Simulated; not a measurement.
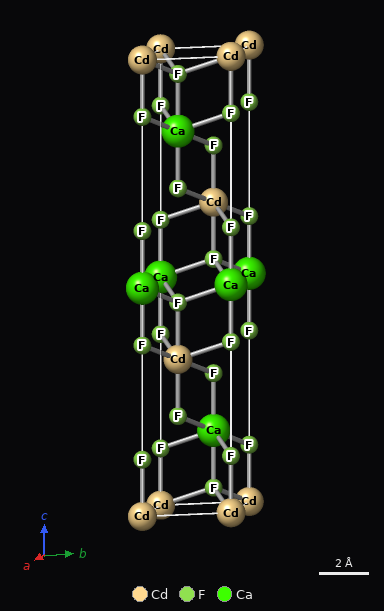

A ball-and-stick rendering, viewed slightly off an axis. The wireframe shows the conventional unit cell.

CaCdF4, space group R-3m (No. 166), a = 3.824 Å, b = 3.824 Å, c = 18.799 Å, α = 90.00°, β = 90.00°, γ = 120.00°. The model was built from a structure type filled with these elements by a generator (whether the compound takes this form wasn't checked). Earlier steps of the study, as a rule a relaxation of our own, may have changed the cell and positions, so they can lie some per cent off the listed ones. It was run through an electronic-structure code as a DFT input.

This one geometry was computed with an electronic-structure code (DFT, plane waves, PAW) at five levels of theory: HSE06, PBE0, r2SCAN, PBE with spin-orbit coupling and PBE. It was relaxed beforehand with r2SCAN.

### Which level gives the highest pressure at this volume, and what does that say about its equilibrium volume?

Highest: PBE with spin-orbit coupling (4.4 GPa) and PBE (4.4 GPa), which points to the largest equilibrium volume. Lowest, with the smallest volume: r2SCAN (0.0 GPa). Levels within 0.5 GPa of each other can't be told apart.

### How does the band gap change with the level of theory?

PBE with spin-orbit coupling: a gap of 4.48 eV, indirect; PBE: a gap of 4.49 eV, indirect; r2SCAN: a gap of 5.17 eV, indirect; HSE06: a gap of 6.59 eV, indirect; PBE0: a gap of 7.36 eV, indirect.

### Collect the results in a table.

| level | cutoff (eV) | k-mesh of the run's cell | gap (eV) | pressure (GPa) |
| --- | --- | --- | --- | --- |
| HSE06 | 420 | 4×4×4 | 6.59 | 1.6 |
| PBE0 | 420 | 4×4×4 | 7.36 | 1.3 |
| r2SCAN | 500 | 8×8×8 | 5.17 | 0.0 |
| PBE with spin-orbit coupling | 420 | 8×8×8 | 4.48 | 4.4 |
| PBE | 420 | 8×8×8 | 4.49 | 4.4 |

Gaps are taken on the k-mesh, the band path or extra points of each run.

Run times: 5 timed runs behind this (inputs of 6 atoms) needed 4.4 to 57 s of wall time each (median 30 s), on 4 threads of Arm Neoverse V1. For example: PBE band structure, 4.4 s; r2SCAN single point, 7.2 s; HSE06 single point, 51 s; PBE0 single point, 57 s. Launch command: `dft run input.yaml --threads 4 --pin off --max-ram 6451MiB --backend cpu --events-out ev --progress --plain --runs-dir out`. Each time covers all that its run computed. The hosts were shared, and the program was a development build.
